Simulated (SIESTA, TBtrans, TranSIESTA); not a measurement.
# Transport through 5 layers of graphene between Ni(111) leads, 3.2 Å off each face, part 3 of 4

How much does the conductance of 5 layers of graphene between Ni(111) leads, 3.2 Å off each face change when one lead's moments are turned? The current runs along the third cell vector; the first and last atoms are layers of the leads.

SIESTA 5.4.2, TranSIESTA 5.4.2 and TBtrans 5.4.2; PBE, numerical atomic orbitals (DZP), PseudoDojo norm-conserving files converted to PSML; Green functions with half-infinite leads (the session's first sound run).

So far. Step 2 (The electrode): SIESTA lists orbital radii in bohr. The longest on the lead's atoms, 6.17 bohr, is 3.26 Å, so two such orbitals overlap up to 6.53 Å; the nearest atoms of layers two apart are 14.30 Å apart. The projectors of the pseudopotentials let the Hamiltonian reach a little farther than the overlap. Step 3 (Self-consistent junction, 0 V, case parallel): The open region is not held to a fixed charge; it ends 6.6e-5 electron over neutrality, which is small.

### Step 4. T(E) at 0 V, case parallel

This step: PBE, numerical atomic orbitals (DZP), PseudoDojo norm-conserving files converted to PSML; open system by non-equilibrium Green functions (TBtrans 5.4.2).

T(E) comes from the Green function of the saved Hamiltonian with both leads attached, energy by energy.

Input file TBT.fdf:

```
TS.Voltage 0 eV
%block TBT.k
  20 0 0 0.0
  0 20 0 0.0
  0 0 1 0.0
%endblock TBT.k
%block TBT.Contour.line
  from -1.02 eV to 1.02 eV
  delta 0.04 eV
  method mid-rule
%endblock TBT.Contour.line
TBT.T.Bulk true
TBT.DOS.Gf true
TBT.T.Eig 0
TBT.Elecs.Eta 0.0001 eV
%include DEV.fdf
```

On the command line:

```bash
OMP_NUM_THREADS=1 mpirun -n 8 tbtrans TBT.fdf > parallel.tbt0.out
```

Output:

```text
[set-up: chosen lines alone; mixer, timer, moment and ruler lines and repeats of a warning are left out throughout]
                           *  WELCOME TO TBtrans  *
reinit: Reading from file TBT.fdf
reinit: System Label: DEV
tbt: Number of transport k-points = 202
tbt: Electronic temperature (reference)             =  300.0000 K
tbt: No applied bias
tbt:           >> Electrodes <<
tbt: >> Left
tbt:   Chemical shift                               =    0.000000 eV
tbt:   Electronic temperature                       =  300.000000 K
tbt:   Electrode self-energy imaginary Eta          =  0.1000E-03 eV
tbt: >> Right
tbt:   Chemical shift                               =    0.000000 eV
tbt:   Electronic temperature                       =  300.000000 K
tbt:   Electrode self-energy imaginary Eta          =  0.1000E-03 eV
ts:              >> TBtrans contour <<
 Left principal cell is perfect!
 Right principal cell is perfect!
Region (17): [A]-device
  [ 7 -- 23 ]
  [ 1 -- 6 ]
  [ 7 -- 9 ]
  [ 24 -- 29 ]
  [ 21 -- 23 ]
Region (6): [TRI] device region
tbt: [memory] sum of electrode and sparse: 9.873 MB
tbt: Estimated file size of DEV.TBT_UP.nc: 19.426 MB
[...]
Currents (ensure entire Fermi function window):
Left -> Right, V [V] / I [A]:  0.00000     V /  0.00000     A
Left -> Right, V [V] / P [W]:  0.00000     V /  0.00000     W
[...]
tbt: Estimated file size of DEV.TBT_DN.nc: 19.426 MB
[...]
Currents (ensure entire Fermi function window):
Left -> Right, V [V] / I [A]:  0.00000     V /  0.00000     A
Left -> Right, V [V] / P [W]:  0.00000     V /  0.00000     W
```

Run time: 5.6 min. Hardware: 8 MPI ranks of Arm Neoverse V2, shared host; peak memory 0.52 GiB.

This step gave:

* transmission of spin up: 3.80e-8
* transmission of spin down: 0.004555
* open channels, spin up: 0.6520
* open channels, spin down: 1.828
* conductance: 0.002706 G₀
* conductance per area: 3.91e12 S/m²

Each spin. The transmission by energy, zero at the Fermi level:

```
energy (eV)      up     down
     -1.000  0.0176   4.7e-7
     -0.920  0.0231  0.00127
     -0.880  0.0168  0.00597
     -0.760  4.5e-6   3.4e-4
     -0.640  2.7e-8   1.8e-6
     -0.520  2.6e-8   2.4e-7
     -0.400  2.8e-8   9.3e-7
     -0.280  3.1e-8   2.7e-7
     -0.160  3.4e-8   1.1e-7
     -0.040  3.7e-8  0.00330
      0.000  3.8e-8  0.00455
      0.040  3.9e-8   0.0140
      0.160  3.8e-8  0.00269
      0.280  4.5e-8   8.5e-8
      0.400  5.3e-8   6.5e-8
      0.520  6.5e-8   7.4e-8
      0.640  8.3e-8   6.0e-8
      0.760  1.5e-7   7.3e-8
      0.880  1.3e-6   3.0e-7
      1.000  7.8e-5   6.5e-6
```

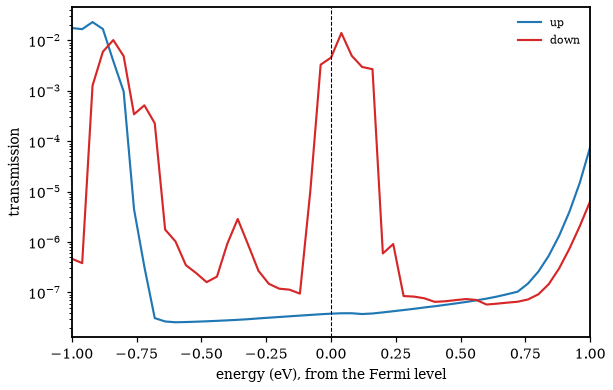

Transmission, plotted against energy.

At the mean Fermi level; k in fractions of b1, b2. Transmission by k, spin up, the first 40 of 202 rows:

```
   k1         k2  weight         t
-0.45   3.32e-17   0.005   1.27e-9
 -0.4   4.54e-17   0.005  7.08e-10
-0.35  -1.37e-17   0.005   2.97e-9
 -0.3  -1.43e-18   0.005   1.12e-8
-0.25   1.05e-17   0.005   2.90e-8
 -0.2   2.27e-17   0.005   7.28e-8
-0.15  -7.17e-19   0.005   1.61e-7
 -0.1   1.14e-17   0.005   3.02e-7
-0.05   5.68e-18   0.005   4.10e-7
    0          0  0.0025  2.60e-10
  0.5  -2.10e-17  0.0025   6.65e-8
-0.45       0.05   0.005   3.38e-9
 -0.4       0.05   0.005   1.24e-9
-0.35       0.05   0.005  5.18e-10
 -0.3       0.05   0.005   7.02e-9
-0.25       0.05   0.005   1.88e-8
 -0.2       0.05   0.005   4.37e-8
-0.15       0.05   0.005   1.07e-7
 -0.1       0.05   0.005   1.95e-7
-0.05       0.05   0.005   3.82e-7
    0       0.05   0.005   4.10e-7
 0.05       0.05   0.005   4.10e-7
  0.1       0.05   0.005   3.83e-7
 0.15       0.05   0.005   1.95e-7
  0.2       0.05   0.005   1.07e-7
 0.25       0.05   0.005   4.37e-8
  0.3       0.05   0.005   1.88e-8
 0.35       0.05   0.005   7.02e-9
  0.4       0.05   0.005  5.17e-10
 0.45       0.05   0.005   1.24e-9
  0.5       0.05   0.005   3.37e-9
-0.45        0.1   0.005  9.41e-19
 -0.4        0.1   0.005  1.35e-19
-0.35        0.1   0.005  1.32e-10
 -0.3        0.1   0.005   3.90e-9
-0.25        0.1   0.005   1.15e-8
 -0.2        0.1   0.005   2.30e-8
-0.15        0.1   0.005   5.26e-8
 -0.1        0.1   0.005   1.22e-7
-0.05        0.1   0.005   1.95e-7
```

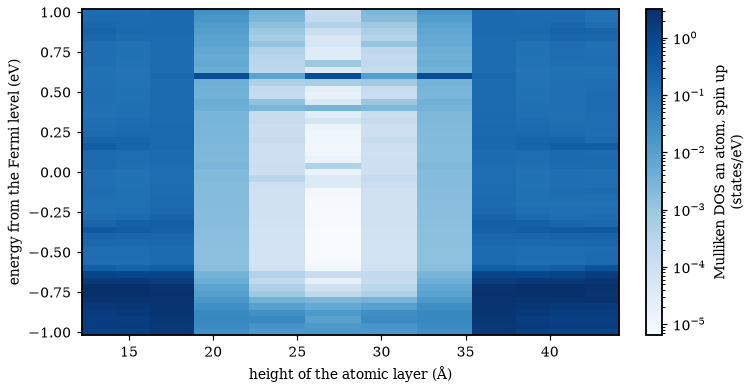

Mulliken DOS an atom, spin up over height of the atomic layer and energy from the Fermi level.

At the mean Fermi level; k in fractions of b1, b2. Transmission by k, spin down, the first 40 of 202 rows:

```
   k1         k2  weight         t
-0.45   3.32e-17   0.005   2.08e-8
 -0.4   4.54e-17   0.005   2.02e-9
-0.35  -1.37e-17   0.005   1.81e-8
 -0.3  -1.43e-18   0.005   3.32e-8
-0.25   1.05e-17   0.005   7.10e-8
 -0.2   2.27e-17   0.005   1.48e-7
-0.15  -7.17e-19   0.005   2.57e-7
 -0.1   1.14e-17   0.005   3.35e-7
-0.05   5.68e-18   0.005   6.13e-7
    0          0  0.0025   4.03e-8
  0.5  -2.10e-17  0.0025   6.52e-7
-0.45       0.05   0.005   5.08e-8
 -0.4       0.05   0.005   2.83e-9
-0.35       0.05   0.005   1.33e-8
 -0.3       0.05   0.005   3.98e-8
-0.25       0.05   0.005   5.45e-8
 -0.2       0.05   0.005   1.06e-7
-0.15       0.05   0.005   1.98e-7
 -0.1       0.05   0.005   2.90e-7
-0.05       0.05   0.005   4.07e-7
    0       0.05   0.005   6.13e-7
 0.05       0.05   0.005   6.13e-7
  0.1       0.05   0.005   4.06e-7
 0.15       0.05   0.005   2.90e-7
  0.2       0.05   0.005   1.98e-7
 0.25       0.05   0.005   1.06e-7
  0.3       0.05   0.005   5.44e-8
 0.35       0.05   0.005   3.96e-8
  0.4       0.05   0.005   1.32e-8
 0.45       0.05   0.005   2.54e-9
  0.5       0.05   0.005   5.09e-8
-0.45        0.1   0.005  2.16e-15
 -0.4        0.1   0.005   1.29e-8
-0.35        0.1   0.005  4.46e-10
 -0.3        0.1   0.005   1.82e-8
-0.25        0.1   0.005   4.23e-8
 -0.2        0.1   0.005   6.93e-8
-0.15        0.1   0.005   1.40e-7
 -0.1        0.1   0.005   2.44e-7
-0.05        0.1   0.005   2.90e-7
```

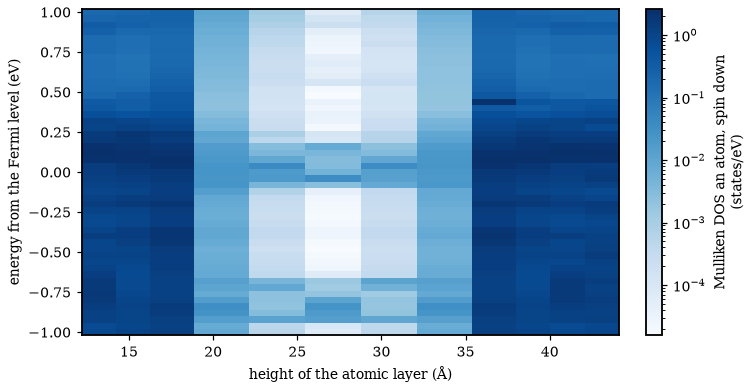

Mulliken DOS an atom, spin down over height of the atomic layer and energy from the Fermi level.

Each spin. Open channels of the lead against energy, zero at the Fermi level:

```
energy (eV)     up   down
     -1.000   1.72   1.36
     -0.800   2.21   1.59
     -0.600  0.645   1.47
     -0.400  0.577   1.49
     -0.200  0.592   1.69
      0.000  0.652   1.83
      0.200  0.697   1.32
      0.400  0.727  0.681
      0.600  0.727  0.637
      0.800  0.759  0.667
      1.000  0.787  0.727
```

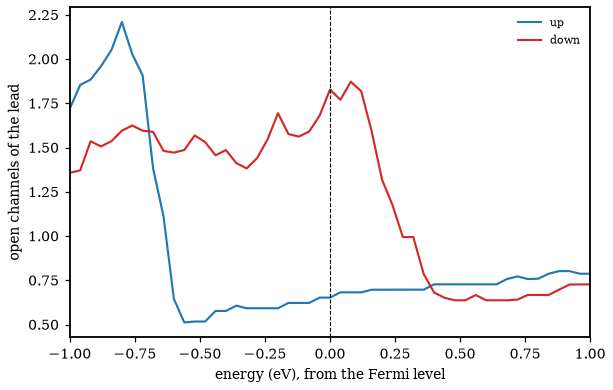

Open channels of the lead, plotted against energy.

Each spin; device region. The density of states by energy, zero at the Fermi level; read off at these points; values in states/eV:

```
energy (eV)     up  down
     -1.000   10.4  7.48
     -0.840   15.4  9.45
     -0.720   21.6  8.48
     -0.680   13.1  8.68
     -0.520   1.05  8.69
     -0.400   1.49  10.8
     -0.240   1.03  8.67
     -0.080  0.952  8.63
      0.000  0.912  11.3
      0.080   1.12  17.4
      0.240   1.22  10.6
      0.400   1.03  2.76
      0.520  0.965  1.51
      0.600   5.64  1.18
      0.680  0.961  1.08
      0.840   1.26  1.20
      1.000   1.16  1.57
```

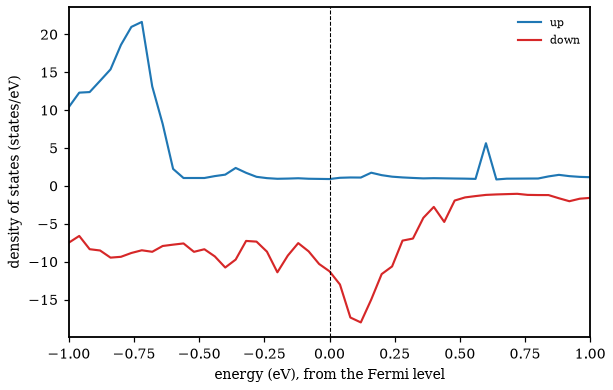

Density of states against energy. Down spins are drawn negative.

The conductance is 0.00271 G0. That is a thermal mean; T at the Fermi level itself gives 0.00228 G0, and T(E) is not smooth near it. By hand: With G0 = 2e²/h = 77.48 µS, G = 0.00271 × 77.48 µS = 0.210 µS, a resistance of 4.77 MΩ a cell. Per area that is a resistance of 0.256 Ω µm². The largest transmission for spin up lies at k = (0.00, 0.05), 4.1e-7. The largest transmission for spin down lies at k = (-0.30, 0.35), 0.30.

### Step 5. The second electrode, moments turned, case antiparallel

This step: PBE, numerical atomic orbitals (DZP), PseudoDojo norm-conserving files converted to PSML; periodic bulk run (SIESTA 5.4.2).

System of this step: principal layer of the right lead, moments turned. The cell holds 6 atoms: 6 Ni. Its edges and angles: a = 2.489 Å, b = 2.489 Å, c = 12.194 Å, α = 90.0°, β = 90.0°, γ = 60.0°. The structure's axis is c.

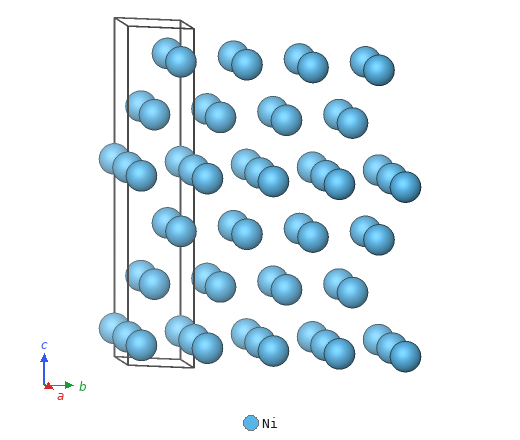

The cell of this step (nickel blue). 2×4×1 cells are drawn. Some periodic images of atoms are drawn too.

With opposed moments the two leads differ, so the upper one needs an electrode run of its own, started with the moments turned.

Input file ELECR.fdf:

```
SystemLabel ELECR
NumberOfAtoms 6
NumberOfSpecies 2
%block ChemicalSpeciesLabel
  1 28 Ni
  2 6 C
%endblock ChemicalSpeciesLabel
LatticeConstant 1.0 Ang
%block LatticeVectors
  2.489016 0.000000 0.000000
  1.244508 2.155551 0.000000
  0.000000 0.000000 12.193638
%endblock LatticeVectors
AtomicCoordinatesFormat Ang
%block AtomicCoordinatesAndAtomicSpecies
  0.000000 0.000000 1.016136 1
  1.244508 0.718517 3.048409 1
  2.489016 1.437034 5.080682 1
  0.000000 0.000000 7.112955 1
  1.244508 0.718517 9.145228 1
  2.489016 1.437034 11.177501 1
%endblock AtomicCoordinatesAndAtomicSpecies
%block DM.InitSpin
  1 -0.70
  2 -0.70
  3 -0.70
  4 -0.70
  5 -0.70
  6 -0.70
%endblock DM.InitSpin
XC.Functional GGA
XC.Authors PBE
PAO.BasisSize DZP
PAO.EnergyShift 0.01 Ry
PAO.SplitNorm 0.15
Mesh.Cutoff 300 Ry
ElectronicTemperature 300 K
Spin polarized
MaxSCFIterations 200
SCF.MustConverge true
SCF.DM.Tolerance 0.0001
SCF.H.Tolerance 0.001 eV
SCF.Mixer.Method Pulay
SCF.Mixer.Weight 0.05
SCF.Mixer.History 10
WriteMullikenPop 1
%block kgrid.MonkhorstPack
  10 0 0 0.0
  0 10 0 0.0
  0 0 8 0.0
%endblock kgrid.MonkhorstPack
Diag.ParallelOverK true
TS.HS.Save true
TS.DE.Save true
```

On the command line:

```bash
OMP_NUM_THREADS=1 mpirun -n 8 siesta ELECR.fdf > antiparallel.lead2.out
```

Output:

```text
[set-up: chosen lines alone; mixer, timer, moment and ruler lines and repeats of a warning are left out throughout]
                           *  WELCOME TO SIESTA  *
reinit: Reading from file ELECR.fdf
reinit: System Label: ELECR
Semicore shell(s) with  8 electrons included in the valence for Ni
# WARNING: This information might be incomplete!
siesta: System type = bulk
initatomlists: Number of atoms, orbitals, and projectors:      6   114   108
redata: Spin configuration                          = collinear
redata: Mesh Cutoff                                 =   300.0000 Ry
redata: Max. number of SCF Iter                     =      200
Total number of electrons:   108.000000
siesta: k-grid: Number of k-points = 449
Attempting to read DM from file... Failed...
InitMesh: MESH = 24 x 24 x 128 = 73728
InitMesh: Mesh cutoff (required, used) =   300.000   304.548 Ry
[...]
iscf     Eharris(eV)        E_KS(eV)     FreeEng(eV)     dDmax    Ef(eV) dHmax(eV)
   scf:    1   -27324.730783   -27365.051158   -27365.072495  0.735784 -0.935571 13.517261
   scf:    2   -27377.979139   -27371.724708   -27371.746431  0.105620 -1.374324 11.348470
   scf:    3   -27391.198028   -27387.161372   -27387.187017  0.440985 -3.643233  0.229629
   scf:    4   -27387.175530   -27387.174292   -27387.199496  0.014086 -3.572361  0.379169
   scf:    5   -27387.222342   -27387.198037   -27387.222267  0.027364 -3.573180  0.052376
   scf:    6   -27387.198123   -27387.198149   -27387.222235  0.003064 -3.564340  0.082583
   scf:    7   -27387.202215   -27387.200147   -27387.223770  0.004161 -3.568168  0.040405
   scf:    8   -27387.200877   -27387.200511   -27387.223995  0.001436 -3.569666  0.023234
   scf:    9   -27387.200699   -27387.200607   -27387.224051  0.000488 -3.569501  0.034382
   scf:   10   -27387.201290   -27387.200936   -27387.224192  0.002308 -3.568435  0.006626
   scf:   11   -27387.200929   -27387.200933   -27387.224189  0.000056 -3.568829  0.008406
   scf:   12   -27387.200989   -27387.200963   -27387.224196  0.000164 -3.565099  0.001291
   scf:   13   -27387.200962   -27387.200962   -27387.224196  0.000008 -3.565230  0.001057
   scf:   14   -27387.200965   -27387.200964   -27387.224196  0.000032 -3.565245  0.000302
SCF Convergence by DM+H criterion
max |DM_out - DM_in|         :     0.0000321486
max |H_out - H_in|      (eV) :     0.0003021543
SCF cycle converged after 14 iterations
[...]
siesta: E_KS(eV) =           -27387.2010
[...]
Max    0.001559    constrained
[...]
siesta: Final energy (eV):
siesta:  Band Struct. =   -4056.748697
siesta:       Kinetic =   12938.394400
siesta:       Hartree =    7640.354044
siesta:         Edftu =       0.000000
siesta:       Eso     =       0.000000
siesta:    Ext. field =       0.000000
siesta:         Exch. =   -3319.938984
siesta:         Corr. =    -180.632833
siesta:     Bulk bias =       0.000000
siesta:   Exch.-corr. =   -3500.571817
siesta:  Ion-electron =  -28648.585620
siesta:       Ion-ion =  -15816.791971
siesta:       Ekinion =       0.000000
siesta: D3 dispersion =       0.000000
siesta:         Total =  -27387.200964
siesta:         Fermi =      -3.565245
[...]
WARNING: BASIS_ENTHALPY and BASIS_HARRIS_ENTHALPY files are deprecated. They will be removed in future releases.
[...]
Mulliken Atomic Populations:
Atom #   charge [q] valence [e]      Sz [e]  Species
     1     0.000006   17.999994   -0.695874  Ni
     2    -0.000012   18.000012   -0.695840  Ni
     3     0.000006   17.999994   -0.695874  Ni
     4     0.000006   17.999994   -0.695874  Ni
     5    -0.000012   18.000012   -0.695840  Ni
     6     0.000006   17.999994   -0.695874  Ni
-------------------------------------------
 Total     0.000000               -4.175176
[...]
Job completed
Job completed
```

Run time: 18 s. Hardware: 8 MPI ranks; peak memory 1.4 GiB.

Numbers from this step:

```
orbitals : 114
```

(Part 3 of 4 ends here.)

[Logs are printed without paths, hosts, clocks, repeated set-up lines and the standing remarks that a program may print on its own settings, such as how far it seeks lower states.]

[Hosts, paths, dates, database ids (printed as entryN), source tags and the programs' standing remarks are cut or masked in the printed files.]

[The hand estimate by Mott's formula is printed only where it lies within 25 % of the full integral.]
